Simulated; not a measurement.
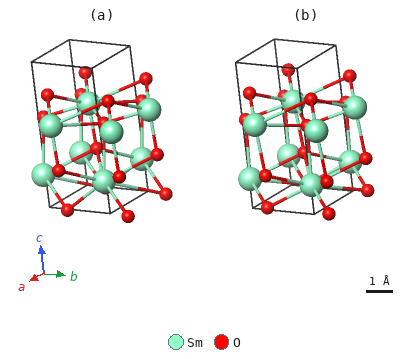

The structure of solid SmO2 (a generated structure, set up in P1) (coarse preliminary run) before (left) and after (right) a relaxation, at one scale.

The picture is a ball-and-stick view of the cell of the calculation, reduced to other axes, repeated 2 × 2 × 1 with one cell outlined, seen slightly off an axis. Lengths and directions refer to the drawn axes.

All numbers below come from an electronic-structure code, DFT PBE, scalar-relativistic, plane waves, PAW; 4f electrons in the core of a trivalent norm-conserving potential. Set-up: plane-wave cutoff 690 eV; k-point mesh 6 × 6 × 6; occupations gaussian; smearing width 0.2 eV; no spin polarisation; cell and atoms relaxed; force threshold 0.025 eV/Å; at most 60 steps.

Describe what moved and what it gained.

Answer. The run was cut off at its time limit before the relaxation converged, so the last structure is only a point on the way. After 1 geometry step the energy has fallen by 414 meV per atom. The largest force component goes from 7.2 to 1.7 eV/Å. Pressure: 22.29 GPa at the start and 2.37 GPa at the end. The atom that moves furthest relative to the cell is an O atom (0.20 Å roughly along [1 −3 2]). Largest moves by element: O 0.20 Å, Sm 0.18 Å. The drawn cell changes as follows: a 3.864 → 3.970 Å (+2.7 %), b 3.896 → 3.977 Å (+2.1 %), c 6.664 → 6.705 Å (+0.6 %), α 74.9° → 74.1°, γ 61.7° → 61.4°; the volume changes by +5.0 %. Some distances before and after: O–Sm 1.840 → 2.102 Å, O–Sm 2.746 → 2.484 Å, Sm–Sm 3.558 → 3.798 Å, Sm–Sm 3.532 → 3.764 Å. Among the angles between lasting bonds that change: Sm–O–Sm 126.8° → 114.1°, Sm–O–Sm 88.5° → 101.0°, Sm–O–Sm 94.0° → 101.2°. The space group stays P1 (No. 1). Cost: 7.9 min on 1 thread of Intel(R) Xeon(R) Processor @ 2.50GHz (Skylake/Cascade Lake), with other jobs on the host, peak memory 0.69 GiB.
